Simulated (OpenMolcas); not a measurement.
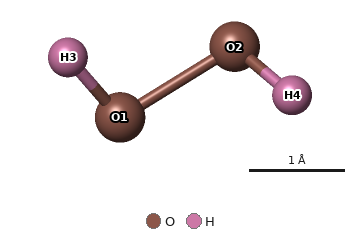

The structure as given in the input (ball-and-stick view, seen on its broad side; atoms are numbered from 1 in the order of the input). Bond lengths as drawn: H–O 0.96 Å and O–O 1.43 Å.

# Run report: H2O2, geometry relaxation (part 1 of 4)

- system: H2O2, SMILES OO
- method: CASSCF/6-31G* (OpenMolcas 26.06)

The geometry comes from this level: PBE0-D4/def2-TZVP.

The input
```
* H2O2 CASSCF

&GATEWAY
 Coord = geom.xyz
 Basis = 6-31G*
 Group = NoSym
>>> COPY $CurrDir/step2.RasOrb $Project.RasOrb
>>> EXPORT MOLCAS_MAXITER=40
>>> Do While

&SEWARD

&RASSCF
 FileOrb = $Project.RasOrb
 Spin = 1
 Nactel = 14 0 0
 Inactive = 2
 Ras2 = 10
 OrbListing = Nothing
 OrbAppear = Compact

&SLAPAF
>>> EndDo
```

File geom.xyz
```
4

O     -0.486800    -0.581100     0.030600
O      0.048300     0.728400     0.206900
H      0.186400    -1.117000     0.467400
H      0.252100     0.969800    -0.704900
```

Machine: 1 thread of Arm Neoverse V2, 24 GiB of memory available, shared host.

Run as:
```bash
export MOLCAS_MEM=1860
pymolcas step6.input > step6.log
```

Log
```
--- Start Module: gateway ---

                                              &GATEWAY

                       available to each process: 1.9 GB of memory, 1 thread

++    Symmetry information:
      ---------------------

                    Character Table for C1

                             E
                    a        1  x, y, xy, Rz, z, xz, Ry, yz, Rx, I
--

++    Basis set information:
      ----------------------

      Basis set label: O.6-31G**....

      Electronic valence basis set:
      ------------------
      Associated Effective Charge   8.000000 au
      Associated Actual Charge      8.000000 au
      Nuclear Model: Point charge

      Shell  nPrim  nBasis  Cartesian Spherical Contaminant
         s      10       3        X
         p       4       2        X
         d       1       1        X

      Basis set label: H.6-31G....

      Electronic valence basis set:
      ------------------
      Associated Effective Charge   1.000000 au
      Associated Actual Charge      1.000000 au
      Nuclear Model: Point charge

      Shell  nPrim  nBasis  Cartesian Spherical Contaminant
         s       4       2        X
--

++    Molecular structure info:
      -------------------------

                    ************************************************
                    **** Cartesian Coordinates / bohr, angstrom ****
                    ************************************************

     Center  Label                x              y              z                     x              y              z
        1      O1              -0.919919      -1.098120       0.057826             -0.486800      -0.581100       0.030600
        2      O2               0.091274       1.376477       0.390984              0.048300       0.728400       0.206900
        3      H3               0.352245      -2.110824       0.883258              0.186400      -1.117000       0.467400
        4      H4               0.476400       1.832656      -1.332068              0.252100       0.969800      -0.704900

                    ***************************************
                    *    InterNuclear Distances / bohr    *
                    ***************************************

               1 O1            2 O2            3 H3            4 H4
    1 O1       0.000000
    2 O2       2.693906        0.000000
    3 H3       1.823543        3.531530        0.000000
    4 H4       3.531425        1.823549        4.524834        0.000000

                    *******************************************
                    *    InterNuclear Distances / angstrom    *
                    *******************************************

               1 O1            2 O2            3 H3            4 H4
    1 O1       0.000000
    2 O2       1.425554        0.000000
    3 H3       0.964977        1.868805        0.000000
    4 H4       1.868749        0.964981        2.394439        0.000000

                    **************************************
                    *    Valence Bond Angles / degree    *
                    **************************************
                          Atom centers                 Phi
                      2 O2       1 O1       3 H3       101.09
                      1 O1       2 O2       4 H4       101.08

           ***************************************************************
           *              Valence Dihedral Angles / degree               *
           ***************************************************************
                    Atom centers                       Phi1     Phi2     Theta
           3 H3       1 O1       2 O2       4 H4        101.09   101.08   113.39
--

            Nuclear Potential Energy             37.28311876 au

--- Stop Module: gateway /rc=_RC_ALL_IS_WELL_ ---

>>> COPY step2.RasOrb step6.RasOrb

>>> EXPORT MOLCAS_MAXITER = 40

--- Start Module: seward ---

                                              &SEWARD

                       available to each process: 1.9 GB of memory, 1 thread

               SEWARD will generate:
                  Multipole Moment integrals up to order  2
                  Kinetic Energy integrals
                  Nuclear Attraction integrals (point charge)
                  One-Electron Hamiltonian integrals
                  Velocity integrals
                  Orbital angular momentum around ( -0.3652   0.1227   0.1978 )
                  Velocity quadrupole around ( -0.3652   0.1227   0.1978 )
                  Two-Electron Repulsion integrals

                   Integrals are discarded if absolute value <: 1.00E-14
                   Integral cutoff threshold is set to       <: 1.00E-16

            Nuclear Potential Energy             37.28311876 au

      Basis set specifications :
      Symmetry species         a
      Basis functions           34

--- Stop Module: seward /rc=_RC_ALL_IS_WELL_ ---

--- Start Module: rasscf ---

                                              &RASSCF

                       available to each process: 1.9 GB of memory, 1 thread

      Header of the ONEINT file:
      --------------------------

      OrdInt status: non-squared

      Cartesian coordinates in angstrom:
      -----------------------------------------------------
      No.  Label        X            Y            Z
      -----------------------------------------------------
       1   O1        -0.48680000  -0.58110000   0.03060000
       2   O2         0.04830000   0.72840000   0.20690000
       3   H3         0.18640000  -1.11700000   0.46740000
       4   H4         0.25210000   0.96980000  -0.70490000
      -----------------------------------------------------
      Nuclear repulsion energy =   37.28311876

++    Wave function specifications:
      -----------------------------

      Number of closed shell electrons           4
      Number of electrons in active shells      14
      Max number of holes in RAS1 space          0
      Max nr of electrons in RAS3 space          0
      Number of inactive orbitals                2
      Number of active orbitals                 10
      Number of secondary orbitals              22
      Spin quantum number                      0.0
      State symmetry                             1
--

++    Orbital specifications:
      -----------------------

      Symmetry species                           1
                                                 a
      Frozen orbitals                            0
      Inactive orbitals                          2
      Active orbitals                           10
      RAS1 orbitals                              0
      RAS2 orbitals                             10
      RAS3 orbitals                              0
      Secondary orbitals                        22
      Deleted orbitals                           0
      Number of basis functions                 34
--

++    CI expansion specifications:
      ----------------------------

      Number of CSFs                          4950
      Number of spin combinations             7260
      Number of determinants                 14400
      Number of root(s) required                 1
      Root chosen for geometry opt.              1
      CI root used                               1

      highest root included in the CI            1
      max. size of the explicit Hamiltonian    200
--

++    Optimization specifications:
      ----------------------------

      RASSCF algorithm: Conventional
      Maximum number of macro iterations       200
      Maximum number of SX iterations          100
      Threshold for RASSCF energy            1.000E-08
      Threshold for max MO rotation          1.000E-01
      Threshold for max BLB element          1.000E-04
      Level shift parameter                  5.000E-01
      Make Quasi-Newton update
--

      The MO-coefficients are taken from the file:
      step6.RasOrb
      Title: RASSCF average (pseudo-natural) orbitals

      Total molecular charge    0.00

      ************************************************************************************************************************
      *                                            Wave function control section                                             *
      ************************************************************************************************************************

                                         RASSCF iterations: Energy and convergence statistics
                                         ----------------------------------------------------

          iter iter root      energy       change     param      element    value   shift minimum  type update hh:mm:ss
 Nr of preliminary CI iterations:   5
        1   1    6    1  -150.87071823    0.00E+00  -1.76E-04    2  10 1  3.97E-04*  0.00   0.00    SX    NO    0:00:00
        2   1    5    1  -150.87071829   -5.98E-08*  4.87E-05    3  13 1  3.04E-05   0.00   0.00    SX    NO    0:00:00
        3   1    4    1  -150.87071829   -2.89E-09   1.55E-05    3  13 1  6.54E-06   0.00   0.00    SX    NO    0:00:00
        4   6    6    1  -150.87072055   -2.26E-06* -1.20E-04    2  10 1 -3.29E-04*  0.00   0.00    SX    NO    0:00:00
        5   3    5    1  -150.87072059   -3.73E-08* -7.36E-05    3  13 1 -4.71E-05   0.00   1.46    QN   YES    0:00:00
        6   3    4    1  -150.87072059   -6.13E-09   3.04E-05    2  10 1  1.75E-05   0.00   1.10    QN   YES    0:00:00
      Convergence after  6 iterations
        7   1    4    1  -150.87072059   -2.83E-10   3.04E-05    2  10 1  8.79E-06   0.00   1.10    QN   YES    0:00:00

      ************************************************************************************************************************
                                                      Wave function printout:
                       occupation of active orbitals, and spin coupling of open shells (u,d: Spin up or down)
      ************************************************************************************************************************

      Note: transformation to natural orbitals
      has been made, which may change the order of the CSFs.

      printout of CI-coefficients larger than  0.05 for root  1
      energy=    -150.870721
      conf/sym  1111111111     Coeff  Weight
             1  2222222000   0.97171 0.94421
           456  2222022002  -0.15833 0.02507
           727  22ud222ud0  -0.09637 0.00929
           876  2202222200  -0.05240 0.00275

      Natural orbitals and occupation numbers for root  1
      sym 1:   1.998497   1.997346   1.975167   1.976817   1.940524   1.999198   1.998761   0.024966   0.024760   0.063965

      ************************************************************************************************************************
      *                                                    Final results                                                     *
      ************************************************************************************************************************

++    Final optimization conditions:
      ------------------------------

      Average CI energy                            -150.87072059
      RASSCF energy for state  1                   -150.87072059
      Super-CI energy                                -0.00000000
      RASSCF energy change                            0.00000000
      Max change in MO coefficients              -3.969E-05
      Max non-diagonal density matrix element     3.043E-05
      Maximum BLB matrix element                  8.793E-06
      (orbital pair   2,  10 in symmetry   1)
      Norm of electronic gradient            1.310E-05
--

      Final state energy(ies):
      ------------------------

::    RASSCF root number  1 Total energy:   -150.87072059
      Von Neumann Entropy (Root   1) =  0.39738

      Mulliken population analysis for root number:  1
      -----------------------------------------------

++    Molecular charges:
      ------------------

      Mulliken charges per centre
      ---------------------------

                O1      O2      H3      H4
      Total    8.4203  8.4203  0.5797  0.5797

      N-E     -0.4203 -0.4203  0.4203  0.4203

      Total electronic charge=   18.000000

      Total            charge=   -0.000000
--

      Expectation values of various properties for root number:  1
      -----------------------------------------------------------

++    Molecular properties:
      ---------------------

      Charge (e):
                      =   -0.0000
      Dipole Moment (debye):
      Origin of the operator (angstrom)=   -0.1933    0.0649    0.1047
                   X=  1.5957E+00               Y= -5.3581E-01               Z= -8.6425E-01           Total=  1.8922E+00
      Quadrupole Moment (debye*angstrom):
      Origin of the operator (angstrom)=   -0.1933    0.0649    0.1047
                  XX= -1.1855E+01              XY= -8.2860E-01              XZ= -4.4709E-01              YY= -9.4583E+00
                  YZ= -2.6928E+00              ZZ= -1.0491E+01
      In traceless form (debye*angstrom)
                  XX= -1.8803E+00              XY= -1.2429E+00              XZ= -6.7063E-01              YY=  1.7143E+00
                  YZ= -4.0393E+00              ZZ=  1.6598E-01
--

      Average orbitals are written to the RASORB file
      Natural orbitals for root   1 are written to the RASORB.1 file
      Spin density orbitals for root   1 are written to the SPDORB.1 file

--- Stop Module: rasscf /rc=_RC_ALL_IS_WELL_ ---
--- Module rasscf spent 1 second ---

--- Start Module: slapaf ---

                                              &SLAPAF

                       available to each process: 1.9 GB of memory, 1 thread

--- Stop Module: slapaf /rc=_RC_INVOKED_OTHER_MODULE_ ---

--- Start Module: alaska ---

                                              &ALASKA

                       available to each process: 1.9 GB of memory, 1 thread

                     Threshold for contributions to the gradient: 1.000E-07

                    ********************************************
                    * Symmetry Adapted Cartesian Displacements *
                    ********************************************

           Irreducible representation : a
           Basis function(s) of irrep: x, y, xy, Rz, z, xz, Ry, yz, Rx, I

 Basis Label        Type   Center Phase
   1   O1           x         1     1
   2   O1           y         1     1
   3   O1           z         1     1
   4   O2           x         2     1
   5   O2           y         2     1
   6   O2           z         2     1
   7   H3           x         3     1
   8   H3           y         3     1
   9   H3           z         3     1
  10   H4           x         4     1
  11   H4           y         4     1
  12   H4           z         4     1

                     No automatic utilization of translational and rotational invariance of the energy is employed.

 Conventional ERI gradients!
```

The OpenMolcas run behind this (4 atoms in its input) took 16 s (wall time) on one thread of Arm Neoverse V2. The machine was shared with other jobs, which can slow a run.
